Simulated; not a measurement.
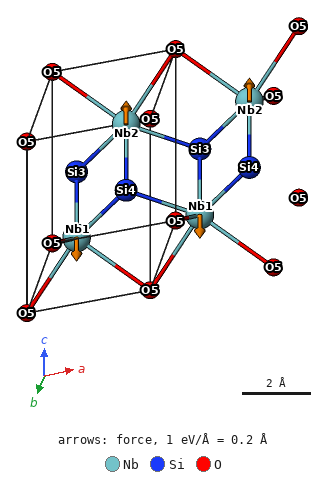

Starting geometry of solid Nb2Si2O (a generated structure, set up in P-3m1) (coarse preliminary run) with the computed forces as orange arrows. Style: ball-and-stick. Shown: the cell of the calculation, repeated 2 × 1 × 1 with one cell outlined, from a free direction.

All numbers below come from DFT PBE, scalar-relativistic, plane waves, PAW. Settings: plane-wave cutoff 420 eV; k-point mesh 6 × 6 × 4; occupations gaussian; smearing width 0.1 eV; no spin polarisation; cell and atoms relaxed; force threshold 0.04 eV/Å; at most 70 steps.

### Is this structure relaxed? If not, where do the atoms go?

It isn't relaxed: the largest force vector, on Nb atoms, is 4.23 eV/Å. The final displacements follow the starting forces only in part (cosine between the two patterns 0.84). After 11 accepted moves (13 points after the start) the energy has fallen by 6.608 eV per cell of the calculation. Largest force component: 4.2 eV/Å at the start, 0.017 eV/Å at the end. Pressure: 25.37 GPa at the start and 0.06 GPa at the end. At 2 points the geometry stayed and the basis and grid were re-selected for the new cell (energy shift of 9.2 meV per cell of the calculation at most each time). The largest moves relative to the cell, 0.70 Å, are those of Nb1 and Nb2. Nb1 goes along −c. Largest moves by element: Nb 0.70 Å, Si 0.39 Å. O stays in place. The drawn cell changes as follows: a = b 3.848 → 3.514 Å (−8.7 %), c 6.048 → 6.704 Å (+10.8 %); the volume changes by −7.6 %. Some distances before and after: Nb1–Nb2 3.836 → 2.893 Å, Nb1–Si3 2.330 → 2.897 Å, Si3–Si4 2.822 → 2.332 Å, Nb1–O5 2.717 → 2.276 Å. New near contacts form: Nb1–Nb2 (3.84 → 2.89 Å). Bond angles that change, for instance: Nb2–Si3–Nb2 113.6° → 82.1°, Nb1–Si3–Nb2 104.9° → 130.7°, Nb1–O5–Nb2 89.8° → 78.9°. The space group stays P-3m1 (No. 164). The run took 33 s on 1 thread of AMD EPYC 7R43 64-Core Processor (Zen 3), on a shared host, peak memory 0.43 GiB.
